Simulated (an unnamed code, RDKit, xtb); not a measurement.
# Isomers of C2H8O4Si2, a sample narrowed down, part 2 of 2

A sample of isomers of C2H8O4Si2 is drawn. Aim: find which of them has the lowest free energy at 298.15 K, then its properties. The sample is small against all isomers, and the most stable one of this formula need not be in it.

xtb, the unnamed code and PySCF; isolated molecules.

## (9) Energies at the top level

Single points at CCSD(T)/def2-SVP + MP2/def2-TZVPP - MP2/def2-SVP on the refined geometries decide the order.

c632c, CCSD(T)/def2-SVP:

File input.yaml:

```yaml
crystal:
  periodic: [false, false, false]
  atoms:
    - {symbol: C, position_ang: [0.601209, 0.649890, -1.257258]}
    - {symbol: C, position_ang: [-0.596149, 1.149210, -2.098908]}
    - {symbol: O, position_ang: [-2.133659, -1.901445, -0.918136]}
    - {symbol: O, position_ang: [-2.073358, -0.231023, 1.129590]}
    - {symbol: O, position_ang: [0.161348, -0.500047, -0.539941]}
    - {symbol: O, position_ang: [-1.779532, 0.831794, -1.371258]}
    - {symbol: Si, position_ang: [-1.497253, -0.485741, -0.385778]}
    - {symbol: Si, position_ang: [-2.238659, 0.847221, 2.391401]}
    - {symbol: H, position_ang: [-2.811736, -2.304591, -0.364502]}
    - {symbol: H, position_ang: [-0.901441, 1.346134, 2.822522]}
    - {symbol: H, position_ang: [-3.087513, 2.000610, 1.981420]}
    - {symbol: H, position_ang: [-2.887995, 0.127748, 3.519980]}
    - {symbol: H, position_ang: [0.932272, 1.429071, -0.544846]}
    - {symbol: H, position_ang: [1.461548, 0.382554, -1.891792]}
    - {symbol: H, position_ang: [-0.617872, 0.646922, -3.084160]}
    - {symbol: H, position_ang: [-0.548680, 2.236537, -2.271849]}
basis:
  gaussian:
    orbitals: def2-SVP
total_charge: 0
correlation:
  method: ccsd_t
  frozen_orbitals: {H: 0, Si: 5, O: 1, C: 1}
```

Started as:

```console
dft run input.yaml --threads 4 --pin off --max-ram 7830MiB --events-out events.jsonl --progress --plain --runs-dir runs
```

The program printed (excerpt; [...] marks lines left out):

```text
Warning: RAYON_NUM_THREADS=4 ignored (pool sized by the plan → 4); use --threads N
Functional definition: HF
  name "HF"
[...]
1548 factors; integrals over basis functions are off by at most 1.6e-3 eV
[...]
mean field -26053.61639697 eV, -957.4527428132 hartree, gradient 2.4e-6 eV, S^2 0.000000; 0 other end points of the search recorded, 0 dependent functions left out
16 core orbitals not correlated: weight in the atoms' cores, before any rotation towards them, 1.000 or more for the frozen orbitals, at most 0.000 for the correlated occupied ones
reference -26053.61639697 eV, -957.4527428132 hartree; 24, 24 occupied and 120, 120 virtual orbitals, 1548 factors
second order -32.25911578 eV of doubles, -0.00000000 eV of singles
cycle   1  -32.88832487 eV  change   -6.3e-1 eV  update   1.3e-1
[...]
cycle   9  -33.89983599 eV  change   -1.6e-6 eV  update   1.6e-5
perturbative correction -0.84906006 eV, -0.0312023819 hartree
Total energy: -26088.36529302 eV, -958.7297411894 hartree
```

Run time: 55 s. Hardware: 4 threads of Arm Neoverse V1, shared host; peak memory 1.7 GiB.

## (10) c632c at MP2/def2-TZVPP

Edit input.yaml of step 9 so:

```diff
@@ -20,7 +20,3 @@
 basis:
-  gaussian:
-    orbitals: def2-SVP
-total_charge: 0
-correlation:
-  method: ccsd_t
-  frozen_orbitals: {H: 0, Si: 5, O: 1, C: 1}
+  gaussian: {orbitals: def2-TZVPP}
+correlation: {method: mp2, frozen_orbitals: {H: 0, Si: 5, O: 1, C: 1}}
```

Started as:

```console
dft run input.yaml --threads 4 --pin off --max-ram 7830MiB --events-out events.jsonl --progress --plain --runs-dir runs
```

The program printed:

```text
Warning: RAYON_NUM_THREADS=4 ignored (pool sized by the plan → 4); use --threads N
[... 2 set-up lines as earlier in the session ...]
  exchange = exact_x
  correlation = 0
2294 factors; integrals over basis functions are off by at most 1.1e-3 eV
mean field evaluation 1: about -26065.2188 eV, gradient 5.9e1 eV
mean field evaluation 2: about -26065.7410 eV, gradient 6.0e1 eV
mean field evaluation 4: about -26072.4166 eV, gradient 4.9e0 eV
mean field evaluation 8: about -26072.5149 eV, gradient 3.1e-1 eV
mean field -26072.51519882 eV, -958.1472609712 hartree, gradient 3.1e-6 eV, S^2 0.000000; 0 other end points of the search recorded, 0 dependent functions left out
16 core orbitals not correlated: weight in the atoms' cores, before any rotation towards them, 1.000 or more for the frozen orbitals, at most 0.000 for the correlated occupied ones
reference -26072.51519882 eV, -958.1472609712 hartree; 24, 24 occupied and 342, 342 virtual orbitals, 2294 factors
second order -40.95747630 eV of doubles, -0.00000000 eV of singles
Total energy: -26113.47267512 eV, -959.6524204631 hartree
```

It took 13 s on 4 threads of Arm Neoverse V1, shared host; peak memory 1.5 GiB.

## (11) c473b at CCSD(T)/def2-SVP

File input.yaml:

```yaml
crystal:
  periodic: [false, false, false]
  atoms:
    - symbol: C
      position_ang: [0.594349, 1.734154, 0.268419]
    - symbol: C
      position_ang: [1.403951, 0.456894, 0.589876]
    - symbol: O
      position_ang: [-0.654240, -3.467783, -2.303254]
    - symbol: O
      position_ang: [-1.451279, -1.207292, -0.971961]
    - symbol: O
      position_ang: [-0.667250, 1.318477, -0.249168]
    - symbol: O
      position_ang: [0.467669, -0.554101, 0.958809]
    - symbol: Si
      position_ang: [-1.043515, -1.862581, -2.448127]
    - symbol: Si
      position_ang: [-1.026533, -0.230117, 0.277681]
    - symbol: H
      position_ang: [-1.348657, -4.075498, -2.022534]
    - symbol: H
      position_ang: [-2.225252, -1.669860, -3.330087]
    - symbol: H
      position_ang: [0.172062, -1.208638, -2.987860]
    - symbol: H
      position_ang: [-2.108518, -0.321484, 1.271873]
    - symbol: H
      position_ang: [1.108387, 2.364446, -0.475299]
    - symbol: H
      position_ang: [0.440858, 2.340671, 1.180728]
    - symbol: H
      position_ang: [1.981745, 0.126110, -0.293450]
    - symbol: H
      position_ang: [2.112903, 0.621388, 1.417198]
basis:
  gaussian:
    orbitals: def2-SVP
correlation:
  method: ccsd_t
  frozen_orbitals: {H: 0, Si: 5, O: 1, C: 1}
```

Started as:

```console
dft run input.yaml --threads 4 --pin off --max-ram 7830MiB --events-out events.jsonl --progress --plain --runs-dir runs
```

The program printed (excerpt; [...] marks lines left out):

```text
Warning: RAYON_NUM_THREADS=4 ignored (pool sized by the plan → 4); use --threads N
[... 2 set-up lines as earlier in the session ...]
[...]
1548 factors; integrals over basis functions are off by at most 1.4e-3 eV
[...]
mean field -26053.52204393 eV, -957.4492754028 hartree, gradient 2.5e-6 eV, S^2 0.000000; 0 other end points of the search recorded, 0 dependent functions left out
16 core orbitals not correlated: weight in the atoms' cores, before any rotation towards them, 1.000 or more for the frozen orbitals, at most 0.000 for the correlated occupied ones
reference -26053.52204393 eV, -957.4492754028 hartree; 24, 24 occupied and 120, 120 virtual orbitals, 1548 factors
second order -32.30457749 eV of doubles, -0.00000000 eV of singles
cycle   1  -32.90163321 eV  change   -6.0e-1 eV  update   1.3e-1
[...]
cycle   9  -33.92322162 eV  change   -2.6e-6 eV  update   1.6e-5
perturbative correction -0.85525398 eV, -0.0314300041 hartree
Total energy: -26088.30051953 eV, -958.7273608076 hartree
```

Wall time 54 s (4 threads of Arm Neoverse V1, shared host); peak memory 1.6 GiB.

## (12) Free energies and the winner

Energies in kcal/mol from c632c; G adds the thermal terms to the CCSD(T)/def2-SVP + MP2/def2-TZVPP - MP2/def2-SVP energy. The columns left of the relaxed level are at the tight-binding geometries.

```
label                        SMILES     spin  GFN2-xTB  HF/STO-3G  r2SCAN-D4/def2-SVP  B3LYP/def2-SVP  HF/def2-SVP  MP2/def2-SVP  CCSD(T)/def2-SVP + MP2/def2-TZVPP - MP2/def2-SVP     G  share at equilibrium     T1
c632c          O[Si]1(O[SiH3])OCCO1  singlet       0.0        0.0                 0.0             0.0          0.0           0.0                                               0.0   0.0                87.6 %  0.012
c473b           O[SiH2]O[SiH]1OCCO1  singlet      -8.3        8.0                 4.1             1.1          2.2           1.1                                               0.8   1.2                12.4 %  0.012
c186a  O[Si@@H]1OC[C@@H](O[SiH3])O1  singlet      17.1       27.1                36.8            34.0         38.2          35.5                                              39.6  39.4               < 0.1 %  0.012
```

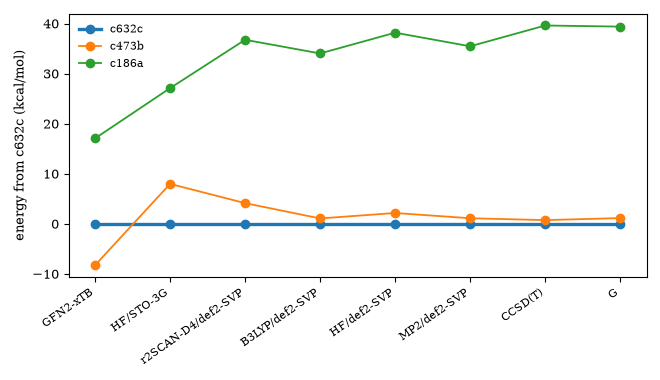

The finalists at each level, measured from c632c.

Lowest found: c632c, `O[Si]1(O[SiH3])OCCO1`, a singlet. Bond lengths: C1–C2 1.546 Å, C1–O5 1.425 Å, C2–O6 1.425 Å, O3–Si7 1.641 Å, O4–Si7 1.641 Å, O5–Si7 1.666 Å, O6–Si7 1.669 Å, O4–Si8 1.668 Å, O3–H9 0.964 Å, Si8–H10 1.491 Å, Si8–H11 1.490 Å, Si8–H12 1.488 Å, C1–H13 1.106 Å, C1–H14 1.102 Å, C2–H15 1.106 Å, C2–H16 1.102 Å. Some angles: C1–C2–O6 107.0°, C2–C1–O5 107.2°, C1–O5–Si7 110.3°, C2–O6–Si7 109.7°, O3–Si7–O4 107.3°, O3–Si7–O5 110.4°, O3–Si7–O6 115.1°, O4–Si7–O5 115.9°, O4–Si7–O6 111.3°, O5–Si7–O6 96.9°.

```xyz
16

C     0.6012    0.6499   -1.2573
C    -0.5961    1.1492   -2.0989
O    -2.1337   -1.9014   -0.9181
O    -2.0734   -0.2310    1.1296
O     0.1613   -0.5000   -0.5399
O    -1.7795    0.8318   -1.3713
Si   -1.4973   -0.4857   -0.3858
Si   -2.2387    0.8472    2.3914
H    -2.8117   -2.3046   -0.3645
H    -0.9014    1.3461    2.8225
H    -3.0875    2.0006    1.9814
H    -2.8880    0.1277    3.5200
H     0.9323    1.4291   -0.5448
H     1.4615    0.3826   -1.8918
H    -0.6179    0.6469   -3.0842
H    -0.5487    2.2365   -2.2718
```

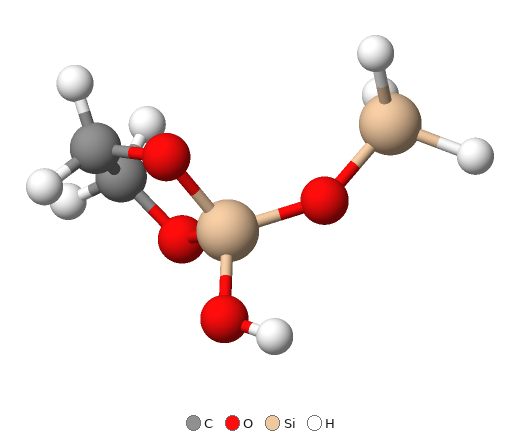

The lowest structure found, seen from a chosen angle (carbon grey, oxygen red, silicon light orange, hydrogen white).

## (13) Summary of results

The summary covers parts 1 to 2.

| quantity | value |
| --- | --- |
| lowest structure found | O[Si]1(O[SiH3])OCCO1, singlet |
| next finalist | O[SiH2]O[SiH]1OCCO1, singlet, 1.2 kcal/mol higher in G |
| share at equilibrium, among the finalists | 87.6 % |
| funnel | 33 starts, 28 minima at GFN2-xTB, 12 screening runs, 3 relaxed, 3 ranked |

In words: The lowest structure found is `O[Si]1(O[SiH3])OCCO1`. Its margin of 1.2 kcal/mol is inside the likely error of CCSD(T)/def2-SVP + MP2/def2-TZVPP - MP2/def2-SVP with harmonic terms (about 1.5 kcal/mol), so the order of the first two is not settled. HF/STO-3G, r2SCAN-D4/def2-SVP, B3LYP/def2-SVP, HF/def2-SVP and MP2/def2-SVP already put its bonding pattern lowest among the structures in one piece; GFN2-xTB favours the singlet O[SiH2]O[SiH]1OCCO1. 3 minima inside the window were never screened. Lowest found is not proven lowest: the search is finite, and each finalist counts with one conformer. Only 9 drawn patterns were tried, so whole families of isomers are missing, and the result ranks this sample alone.
